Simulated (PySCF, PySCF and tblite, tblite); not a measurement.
# C₇H₃N₃: telling isomers apart by computed NMR, part 3 of 4

PySCF and tblite. Atoms count from 0. The steps go on from the part before.

## (11) Boltzmann average, isomer C: properties at PBE0/pcSseg-1

The job: settings as JSON, then the geometry in Å.

```
{"job": {"study": "conf", "smiles": "C#Cc1ccnnc1C#N", "search": {"seed": 5441, "n_embed": 60, "ff_keep": 14, "window": 2.5, "nmax": 4, "temps": [250, 298.15, 350], "t_ref": 298.15, "order": 0.0005}, "level": {"nmr": {"xc": "PBE0", "basis": "pcSseg-1"}}, "kind": "conf"}, "charge": 0, "multiplicity": 1}
C     -2.296770     1.722940    -0.005760
C     -1.288036     1.070895    -0.009880
C     -0.113959     0.291001    -0.014595
C      1.160629     0.838539    -0.115460
C      2.233516    -0.045441    -0.109217
N      2.087402    -1.357063    -0.012387
N      0.912638    -1.882043     0.082569
C     -0.173883    -1.121004     0.085077
C     -1.434796    -1.764515     0.190710
N     -2.468127    -2.250920     0.273177
H     -3.178731     2.291503    -0.001841
H      1.301795     1.905451    -0.195858
H      3.253934     0.301144    -0.184263
```

Log:

```text
conformer  sym    E(xTB)   E(DFT)   G(298.15 K)  weight  dipole/D
    1     Cs      0.000    0.000    0.000   1.0000    6.052

mean shielding (ppm) by class
class atoms           250 K   298.15 K      350 K
  0 C  0             80.888     80.888     80.888
  1 C  1            105.318    105.318    105.318
  2 C  2             54.442     54.442     54.442
  3 C  3             55.014     55.014     55.014
  4 C  4             33.767     33.767     33.767
  5 N  5           -203.589   -203.589   -203.589
  6 N  6            -214.27    -214.27    -214.27
  7 C  7             41.308     41.308     41.308
  8 C  8             66.262     66.262     66.262
  9 N  9            -65.214    -65.214    -65.214
 10 H  10            27.953     27.953     27.953
 11 H  11            24.149     24.149     24.149
 12 H  12            22.091     22.091     22.091
```

The search (ETKDG, MMFF94s, GFN2-xTB) embedded 60 structures, kept 1 distinct ones after the force field and 1 after xTB; 1 was carried on (window 2.5 kcal/mol at the search's own energies). Energies: PBE0/pcSseg-1 with D3(BJ).

The conformers at 298 K:

| no. | group | mirror pair | ΔE xTB | ΔE DFT | ΔG | weight (%) | μ (D) | A, B, C (GHz) |
| --- | --- | --- | --- | --- | --- | --- | --- | --- |
| 1 | Cs | no | 0.00 | 0.00 | 0.00 | 100.0 | 6.05 | 2.13, 1.38, 0.84 |

Energies in kcal/mol. ΔG holds xTB vibrations and rotation, symmetry numbers and mirror pairs.

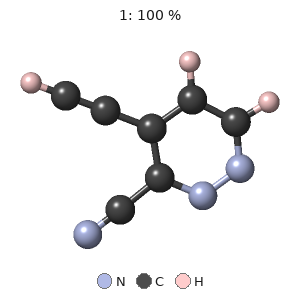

The one conformer.

Shifts against references run at the same level (13C TMS 186.9, 15N NH3 267.7, 1H TMS 31.72 ppm of shielding), by class of atoms, at 298 K:

| atoms | environment | average |
| --- | --- | --- |
| C4 | aromatic CH next to a ring nitrogen | 153.2 |
| C7 | substituted aromatic carbon next to a ring nitrogen | 145.6 |
| C2 | substituted aromatic carbon | 132.5 |
| C3 | aromatic CH | 131.9 |
| C8 | nitrile carbon | 120.7 |
| C0 | terminal alkyne carbon | 106.0 |
| C1 | alkyne carbon | 81.6 |
| H12 | hydrogen on an aromatic CH next to a ring nitrogen | 9.63 |
| H11 | hydrogen on an aromatic CH | 7.57 |
| H10 | hydrogen on a terminal alkyne carbon | 3.76 |
| N6 | pyridine-type ring nitrogen | 482.0 |
| N5 | pyridine-type ring nitrogen | 471.3 |
| N9 | nitrile nitrogen | 332.9 |

Effective distances for nuclear Overhauser effects, ⟨r⁻⁶⟩^(−1/6) over all pairs of two classes (Å): H11···H12 2.53.

## (12) GFN2-xTB relaxation, isomer D, conformer 1

The job: settings as JSON, then the geometry in Å.

```
{"job": {"xc": "GFN2-xTB", "basis": "xTB", "kind": "relax"}, "charge": 0, "multiplicity": 1}
C     -3.643600    -0.754000    -0.110700
C     -2.480600    -0.504700    -0.084700
C     -1.071500    -0.225900    -0.030400
N     -0.363200    -0.533100    -1.132100
C      0.955300    -0.258600    -1.047400
C      1.550500     0.319100     0.041600
C      2.948200     0.609200     0.081700
N      4.089300     0.844300     0.123300
C      0.721300     0.597500     1.102000
N     -0.613300     0.339400     1.095700
H     -4.697700    -0.967300    -0.142300
H      1.521900    -0.522800    -1.941900
H      1.079300     1.057500     2.027400
```

Log:

```text
step      E/eV     max force
  0    -684.29331    2.756
  1    -684.21219    7.348
  2    -684.41639    2.661
  3    -684.43502    2.744
  4    -684.46233    1.954
  5    -684.47721    0.786
  6    -684.48782    0.213
  7    -684.48923    0.112
  8    -684.49285    0.264
  9    -684.49389    0.122
 10    -684.49434    0.042
 11    -684.49447    0.026
 12    -684.49447    0.026
 13    -684.49447    0.075
 14    -684.49451    0.010
 15    -684.49452    0.009
 16    -684.49452    0.020
 17    -684.49452    0.018
 18    -684.49452    0.006
 19    -684.49453    0.004
```

Gain 0.201 eV; displacement 0.03 Å root mean square.

## (13) Shieldings, isomer D, conformer 1: PBE0/pcSseg-1

The job: settings as JSON, then the geometry in Å.

```
{"job": {"xc": "PBE0", "basis": "pcSseg-1", "kind": "nmr", "pop": false}, "charge": 0, "multiplicity": 1}
C     -3.630280    -0.747295    -0.111334
C     -2.455059    -0.503936    -0.076270
C     -1.066964    -0.218625    -0.033967
N     -0.344590    -0.529725    -1.111105
C      0.940953    -0.267565    -1.074249
C      1.547639     0.318631     0.045600
C      2.926413     0.603642     0.086693
N      4.048481     0.836086     0.119909
C      0.695212     0.603573     1.121667
N     -0.589470     0.337811     1.080136
H     -4.658010    -0.960097    -0.141935
H      1.513965    -0.527646    -1.955109
H      1.067321     1.055633     2.032237
```

Log:

```text
coarse grid: 12648 points
cycle   1  E = -432.0047901006  dE =  2.082e+00  |g| = 5.904e-01  |ddm| = 4.085e+00
cycle   2  E = -431.8042407872  dE =  2.005e-01  |g| = 1.121e+00  |ddm| = 1.947e+00
cycle   3  E = -432.0797780860  dE = -2.755e-01  |g| = 2.026e-01  |ddm| = 1.282e+00
cycle   4  E = -432.0880228093  dE = -8.245e-03  |g| = 6.374e-02  |ddm| = 1.922e-01
cycle   5  E = -432.0888293061  dE = -8.065e-04  |g| = 1.692e-02  |ddm| = 6.127e-02
cycle   6  E = -432.0888849801  dE = -5.567e-05  |g| = 6.479e-03  |ddm| = 1.808e-02
cycle   7  E = -432.0888926193  dE = -7.639e-06  |g| = 2.927e-03  |ddm| = 6.473e-03
final grid: 127552 points
cycle   8  E = -432.1449017173  dE = -2.501e-05  |g| = 8.841e-03  |ddm| = 6.398e-02
cycle   9  E = -432.1448386039  dE =  6.311e-05  |g| = 1.820e-02  |ddm| = 2.480e-02
cycle  10  E = -432.1449205379  dE = -8.193e-05  |g| = 2.308e-03  |ddm| = 1.588e-02
cycle  11  E = -432.1449217475  dE = -1.210e-06  |g| = 4.828e-04  |ddm| = 2.591e-03
cycle  12  E = -432.1449217968  dE = -4.929e-08  |g| = 1.799e-04  |ddm| = 5.591e-04
cycle  13  E = -432.1449218012  dE = -4.469e-09  |g| = 1.080e-04  |ddm| = 1.977e-04
cycle  14  E = -432.1449218036  dE = -2.396e-09  |g| = 2.261e-05  |ddm| = 9.511e-05
cycle  15  E = -432.1449218037  dE = -1.097e-10  |g| = 6.639e-06  |ddm| = 3.576e-05
converged SCF energy = -432.1449218037

GIAO shielding tensors (ppm)
atom      isotropic    diamagn.    paramagn.     s11        s22        s33       span
  0 C       93.673     257.907    -164.235     31.176     42.494    207.348    176.171
  1 C       99.778     241.095    -141.317     -0.378     10.627    289.084    289.462
  2 C       29.889     259.083    -229.193    -60.688     26.185    124.171    184.859
  3 N      -71.049     330.916    -401.965   -342.644   -162.912    292.409    635.053
  4 C       19.604     244.209    -224.605    -90.726      3.552    145.987    236.713
  5 C       74.874     264.166    -189.292    -36.673     85.924    175.371    212.044
  6 C       66.175     256.914    -190.739    -51.280    -41.568    291.373    342.653
  7 N      -69.454     340.175    -409.629   -223.587   -201.335    216.561    440.148
  8 C       19.606     244.214    -224.609    -90.722      3.552    145.988    236.709
  9 N      -71.058     330.921    -401.979   -342.692   -162.890    292.408    635.100
 10 H       28.533      32.677      -4.143     24.333     25.032     36.235     11.902
 11 H       22.585      29.144      -6.559     18.706     21.586     27.463      8.757
 12 H       22.584      29.147      -6.563     18.706     21.585     27.461      8.755
```

Wall time 28 s (1 thread of Arm Neoverse V1, shared host).

Key values: HOMO -8.13 eV, LUMO -2.83 eV; dipole 2.56 D.

## (14) Averages, isomer D: properties at PBE0/pcSseg-1

The job: settings as JSON, then the geometry in Å.

```
{"job": {"study": "conf", "smiles": "C#Cc1ncc(C#N)cn1", "search": {"seed": 5441, "n_embed": 60, "ff_keep": 14, "window": 2.5, "nmax": 4, "temps": [250, 298.15, 350], "t_ref": 298.15, "order": 0.0005}, "level": {"nmr": {"xc": "PBE0", "basis": "pcSseg-1"}}, "kind": "conf"}, "charge": 0, "multiplicity": 1}
C     -3.630280    -0.747295    -0.111334
C     -2.455059    -0.503936    -0.076270
C     -1.066964    -0.218625    -0.033967
N     -0.344590    -0.529725    -1.111105
C      0.940953    -0.267565    -1.074249
C      1.547639     0.318631     0.045600
C      2.926413     0.603642     0.086693
N      4.048481     0.836086     0.119909
C      0.695212     0.603573     1.121667
N     -0.589470     0.337811     1.080136
H     -4.658010    -0.960097    -0.141935
H      1.513965    -0.527646    -1.955109
H      1.067321     1.055633     2.032237
```

Log:

```text
conformer  sym    E(xTB)   E(DFT)   G(298.15 K)  weight  dipole/D
    1     C2v     0.000    0.000    0.000   1.0000    2.559

mean shielding (ppm) by class
class atoms           250 K   298.15 K      350 K
  0 C  0             93.673     93.673     93.673
  1 C  1             99.778     99.778     99.778
  2 C  2             29.889     29.889     29.889
  3 N  3,9          -71.053    -71.053    -71.053
  4 C  4,8           19.605     19.605     19.605
  5 C  5             74.874     74.874     74.874
  6 C  6             66.175     66.175     66.175
  7 N  7            -69.454    -69.454    -69.454
  8 H  10            28.533     28.533     28.533
  9 H  11,12         22.584     22.584     22.584
```

The search (ETKDG, MMFF94s, GFN2-xTB) embedded 60 structures, kept 1 distinct ones after the force field and 1 after xTB; 1 was carried on (window 2.5 kcal/mol at the search's own energies). Energies: PBE0/pcSseg-1 with D3(BJ).

Conformer by conformer (298 K):

| no. | group | mirror pair | ΔE xTB | ΔE DFT | ΔG | weight (%) | μ (D) | A, B, C (GHz) |
| --- | --- | --- | --- | --- | --- | --- | --- | --- |
| 1 | C2v | no | 0.00 | 0.00 | 0.00 | 100.0 | 2.56 | 6.12, 0.75, 0.67 |

Energies in kcal/mol. ΔG holds xTB vibrations and rotation, symmetry numbers and mirror pairs.

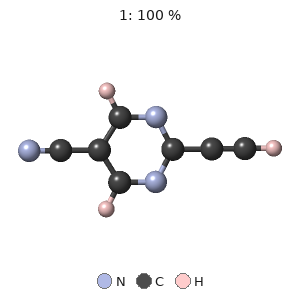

The one conformer.

Shifts against references run at the same level (13C TMS 186.9, 15N NH3 267.7, 1H TMS 31.72 ppm of shielding), by class of atoms, at 298 K:

| atoms | environment | average |
| --- | --- | --- |
| C4, C8 | aromatic CH next to a ring nitrogen | 167.3 |
| C2 | substituted aromatic carbon next to a ring nitrogen | 157.0 |
| C6 | nitrile carbon | 120.8 |
| C5 | substituted aromatic carbon | 112.1 |
| C0 | terminal alkyne carbon | 93.3 |
| C1 | alkyne carbon | 87.1 |
| H11, H12 | hydrogen on an aromatic CH next to a ring nitrogen | 9.13 |
| H10 | hydrogen on a terminal alkyne carbon | 3.18 |
| N3, N9 | pyridine-type ring nitrogen | 338.8 |
| N7 | nitrile nitrogen | 337.2 |

## (15) GFN2-xTB relaxation, isomer E, conformer 1

The job: settings as JSON, then the geometry in Å.

```
{"job": {"xc": "GFN2-xTB", "basis": "xTB", "kind": "relax"}, "charge": 0, "multiplicity": 1}
C     -3.011900     1.573100    -0.245900
C     -2.018200     0.938600    -0.126500
C     -0.804800     0.172400     0.036700
C     -0.818400    -1.103100     0.546300
N      0.317400    -1.839900     0.708300
C      1.451100    -1.217200     0.297600
C      1.458500     0.073400    -0.224800
C      2.687500     0.694700    -0.627800
N      3.702100     1.150800    -0.951800
N      0.315700     0.795800    -0.362100
H     -3.909600     2.153800    -0.365400
H     -1.737700    -1.600500     0.873500
H      2.364000    -1.791500     0.424300
```

Log:

```text
step      E/eV     max force
  0    -684.03423    2.574
  1    -683.95872    5.971
  2    -684.16728    2.057
  3    -684.17858    2.045
  4    -684.20049    1.535
  5    -684.21425    0.771
  6    -684.22217    0.179
  7    -684.22357    0.093
  8    -684.22515    0.072
  9    -684.22543    0.058
 10    -684.22567    0.034
 11    -684.22567    0.034
 12    -684.22571    0.026
 13    -684.22575    0.037
 14    -684.22577    0.047
 15    -684.22581    0.021
 16    -684.22584    0.051
 17    -684.22592    0.109
 18    -684.22604    0.082
 19    -684.22638    0.036
 20    -684.22646    0.036
 21    -684.22664    0.056
 22    -684.22675    0.051
 23    -684.22690    0.038
 24    -684.22704    0.030
 25    -684.22714    0.027
 26    -684.22718    0.018
 27    -684.22719    0.013
 28    -684.22721    0.010
 29    -684.22722    0.010
 30    -684.22723    0.005
 31    -684.22723    0.005
 32    -684.22724    0.005
 33    -684.22724    0.007
 34    -684.22724    0.004
 35    -684.22724    0.004
 36    -684.22725    0.005
 37    -684.22725    0.005
 38    -684.22725    0.004
```

The energy fell by 0.193 eV, and the atoms moved 0.04 Å (root mean square).

## (16) Shieldings, isomer E, conformer 1: PBE0/pcSseg-1

The job: settings as JSON, then the geometry in Å.

```
{"job": {"xc": "PBE0", "basis": "pcSseg-1", "kind": "nmr", "pop": false}, "charge": 0, "multiplicity": 1}
C     -3.031872     1.550590    -0.236655
C     -1.998199     0.949727    -0.127141
C     -0.796378     0.216142     0.014085
C     -0.804487    -1.086254     0.543105
N      0.307498    -1.781399     0.681073
C      1.441525    -1.214907     0.304985
C      1.456951     0.082422    -0.223567
C      2.686111     0.672403    -0.622904
N      3.703164     1.100076    -0.929115
N      0.340445     0.789453    -0.365939
H     -3.931243     2.082509    -0.335164
H     -1.722390    -1.563840     0.855692
H      2.344489    -1.796436     0.423817
```

Log:

```text
coarse grid: 12648 points
cycle   1  E = -432.0073806489  dE =  2.059e+00  |g| = 5.476e-01  |ddm| = 4.005e+00
cycle   2  E = -431.8178440611  dE =  1.895e-01  |g| = 1.070e+00  |ddm| = 1.756e+00
cycle   3  E = -432.0735053014  dE = -2.557e-01  |g| = 1.793e-01  |ddm| = 1.135e+00
cycle   4  E = -432.0797180296  dE = -6.213e-03  |g| = 6.878e-02  |ddm| = 2.034e-01
cycle   5  E = -432.0806372319  dE = -9.192e-04  |g| = 2.228e-02  |ddm| = 6.761e-02
cycle   6  E = -432.0807379637  dE = -1.007e-04  |g| = 7.121e-03  |ddm| = 2.595e-02
cycle   7  E = -432.0807488980  dE = -1.093e-05  |g| = 3.008e-03  |ddm| = 9.034e-03
cycle   8  E = -432.0807509007  dE = -2.003e-06  |g| = 7.505e-04  |ddm| = 3.038e-03
final grid: 127552 points
cycle   9  E = -432.1367000283  dE = -3.631e-05  |g| = 5.222e-03  |ddm| = 6.676e-02
cycle  10  E = -432.1366967290  dE =  3.299e-06  |g| = 6.546e-03  |ddm| = 1.217e-02
cycle  11  E = -432.1367054743  dE = -8.745e-06  |g| = 2.377e-03  |ddm| = 6.923e-03
cycle  12  E = -432.1367067829  dE = -1.309e-06  |g| = 4.619e-04  |ddm| = 2.058e-03
cycle  13  E = -432.1367068264  dE = -4.351e-08  |g| = 1.711e-04  |ddm| = 5.286e-04
cycle  14  E = -432.1367068322  dE = -5.803e-09  |g| = 4.510e-05  |ddm| = 1.657e-04
cycle  15  E = -432.1367068325  dE = -2.566e-10  |g| = 2.977e-05  |ddm| = 5.112e-05
converged SCF energy = -432.1367068325

GIAO shielding tensors (ppm)
atom      isotropic    diamagn.    paramagn.     s11        s22        s33       span
  0 C       92.268     259.406    -167.138     33.470     35.720    207.614    174.144
  1 C      102.702     244.679    -141.978      3.587     10.868    293.649    290.062
  2 C       43.246     257.406    -214.160    -62.177     42.319    149.596    211.773
  3 C       30.363     249.174    -218.810    -73.579     20.881    143.788    217.367
  4 N     -110.979     326.097    -437.077   -448.516   -196.244    311.823    760.340
  5 C       31.881     248.002    -216.121    -74.639     23.155    147.126    221.764
  6 C       51.293     253.067    -201.774    -63.444     70.190    147.133    210.577
  7 C       66.026     258.026    -192.000    -50.182    -41.030    289.290    339.472
  8 N      -56.683     340.049    -396.732   -207.307   -207.193    244.451    451.758
  9 N     -120.317     330.127    -450.444   -478.971   -182.726    300.745    779.716
 10 H       28.534      33.670      -5.136     24.336     25.062     36.203     11.867
 11 H       22.636      29.518      -6.882     19.115     21.298     27.494      8.379
 12 H       22.633      28.326      -5.692     19.433     21.289     27.178      7.745
```

It took 29 s on 1 thread of Arm Neoverse V1, shared host.

Key values: HOMO -8.12 eV, LUMO -2.62 eV; dipole 4.25 D.

(Continued in part 4 of 4.)
